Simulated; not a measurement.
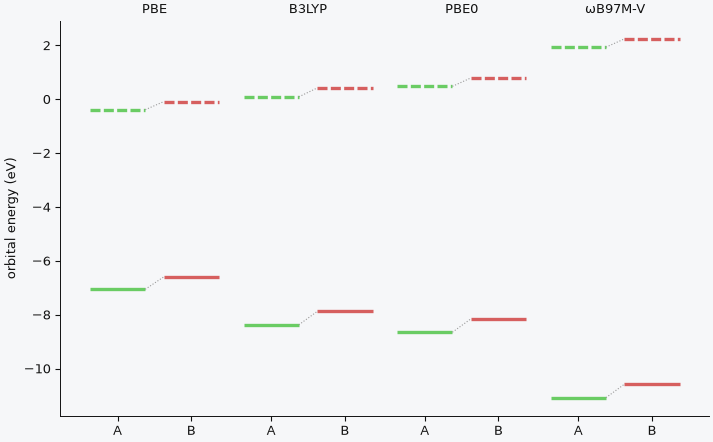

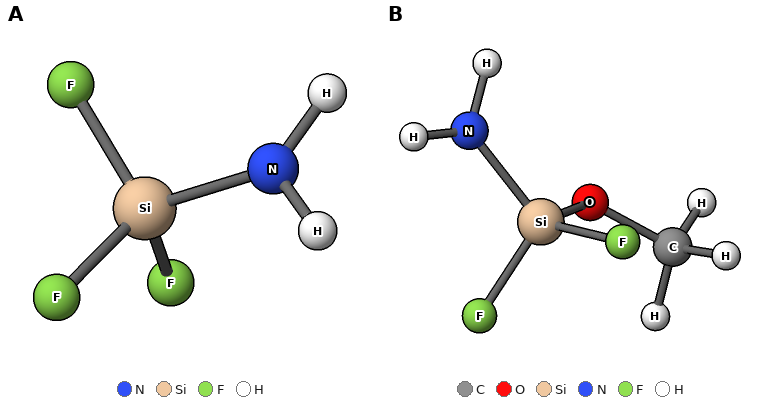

One change: A, SiNH₂F₃ (SMILES N[Si](F)(F)F), becomes B, CH₅F₂NOSi (SMILES CO[Si](N)(F)F). F on Si is replaced by CH₃O (bound through O). HOMO (solid) and LUMO (dashed) computed in def2-TZVPP at PBE0-D4/def2-TZVP geometries, both minima by their frequencies, gas phase. Empty levels above zero depend strongly on the basis.

### What does the change do to HOMO and LUMO?

PBE: the HOMO rises by 0.46 eV, the LUMO rises by 0.30 eV, and the separation goes from 6.67 to 6.51 eV. B3LYP: the HOMO rises by 0.50 eV, the LUMO rises by 0.33 eV, and the separation goes from 8.47 to 8.30 eV. PBE0: the HOMO rises by 0.50 eV, the LUMO rises by 0.31 eV, and the separation goes from 9.13 to 8.95 eV. ωB97M-V: the HOMO rises by 0.50 eV, the LUMO rises by 0.31 eV, and the separation goes from 13.01 to 12.82 eV.

### Do the functionals agree on the effect?

They agree on the direction for both levels; the HOMO shift lies between 0.46 and 0.50 eV and the LUMO shift between 0.30 and 0.33 eV, while the separations themselves differ by up to 6.3 eV between functionals.

Known limits of this run: one conformer of each flexible molecule.
